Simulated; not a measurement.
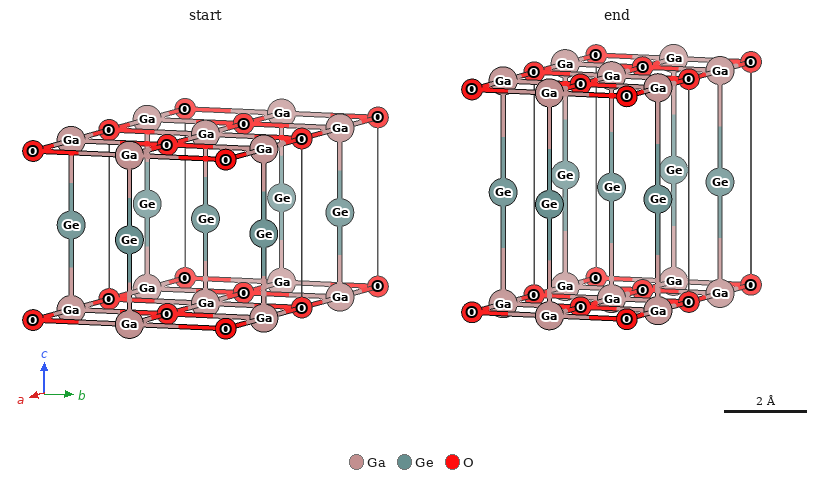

The structure of crystalline GaGeO (a generated structure, set up in Cmmm) (coarse preliminary run) before (left) and after (right) a relaxation, at one scale.

The picture is a ball-and-stick view of the conventional cell (2 times the calculation's cell), repeated 2 × 1 × 1 with one cell outlined, seen slightly off an axis. Lengths and directions refer to the drawn axes.

Method: DFT PBE, scalar-relativistic, plane waves, PAW.

The input:
```yaml
crystal:
  lattice:
    - [2.49497517, -2.53463495, 0.0]
    - [2.49497517, 2.53463495, 0.0]
    - [0.0, 0.0, 4.15331281]
  atoms:
    - { symbol: Ga, position: [0.5, 0.5, 0.0] }
    - { symbol: Ge, position: [0.5, 0.5, 0.5] }
    - { symbol: O, position: [0.0, 0.0, 0.0] }
basis:
  ecutwfc: 420
kpoints:
  mp_grid: { grid: [6, 6, 4] }
hamiltonian:
  xc: pbe
scf:
  occupations: { method: gaussian, width: 0.1 }
  lower_state_search: "off"
output:
  forces: true
  stress: true
  eigenvalues: true
relax:
  adjacent_minimum: "off"
  f_tol: 0.04
  max_steps: 70
  cell: { stress_tol: 0.4 }
```

Command:
```bash
dft run input.yaml --threads 1 --pin off --max-ram 2560MiB --backend cpu --events-out ev --progress --plain --runs-dir out
```

### What changed between the two?

No atom moves by more than 0.005 Å relative to the cell. Cell: a 4.990 → 4.072 Å (−18.4 %), b 5.069 → 4.072 Å (−19.7 %), c 4.153 → 5.475 Å (+31.8 %). Volume −13.6 %. Near-neighbour distances that change, for instance: Ga1–Ge2 2.077 → 2.737 Å, Ga1–O3 2.535 → 2.036 Å, Ga1–O3 (another image) 2.495 → 2.036 Å. The space group (tolerance 0.01 Å) goes from Cmmm (No. 65) to P4/mmm (No. 123). Over 12 accepted moves (15 points after the start) the energy falls by 1146 meV per atom. All forces vanish by symmetry, so only the cell relaxes. Pressure: 8.90 GPa at the start and 0.04 GPa at the end. At 3 points the geometry stayed and the basis and grid were re-selected for the new cell (energy shift of 43.8 meV per atom at most each time).

Limits of the set-up: the k-point mesh may be coarse for a cell with partly filled bands.

Time and hardware: the PBE cell relaxation behind this (3 atoms in its input) needed 22 s on one thread of Intel Xeon 6975P-C (Granite Rapids), with a peak memory of 0.42 GiB. The host was shared, so the time is rough. The program was a development build.
